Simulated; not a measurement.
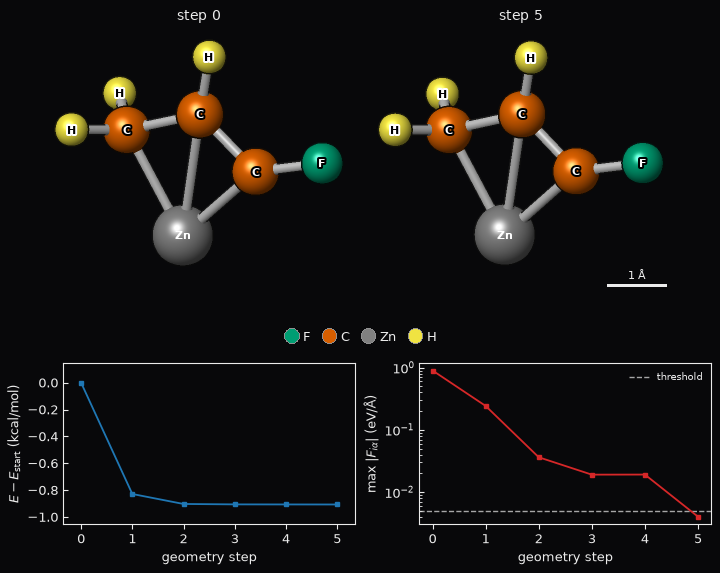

First and last geometry of a relaxation of C$_{3}$H$_{3}$FZn, with the history of the run. Style: ball-and-stick. Shown at a tilt.

The start comes from PBE-D4/def2-SVP.

All numbers below come from an electronic-structure code, RKS PBE0-D4/def2-TZVP. (force threshold 0.005 eV/Å; at most 150 steps)

Did the run converge, and what did it change?

Answer. It converged. After 5 geometry steps the energy has fallen by 0.91 kcal/mol. Largest force component: 0.9 eV/Å at the start, 0.004 eV/Å at the end. The largest move after the best rigid fit is that of the F atom, 0.029 Å. By element the largest moves are F 0.029 Å, H 0.027 Å, C 0.025 Å, Zn 0.015 Å. Near-neighbour distances that change, for instance: C–Zn 2.004 → 1.979 Å, C–C 1.368 → 1.346 Å, C–H 1.108 → 1.089 Å, C–Zn 2.052 → 2.033 Å.

```
step  E − E(0), kcal/mol  largest force component, eV/Å
   0                0.00                         0.9003
   1               -0.83                         0.2427
   2               -0.90                         0.0364
   3               -0.91                         0.0191
   4               -0.91                         0.0192
   5               -0.91                         0.0040
```

The PBE0-D4/def2-TZVP relaxation behind this (8 atoms in its input) needed 12 s on 4 threads of Intel Xeon 6975P-C. Command: `dft run in.yaml --threads 4 --pin off --events-out ev --progress --plain --max-ram 10444MiB`. The host was shared, so the time is rough. The program was a development build.
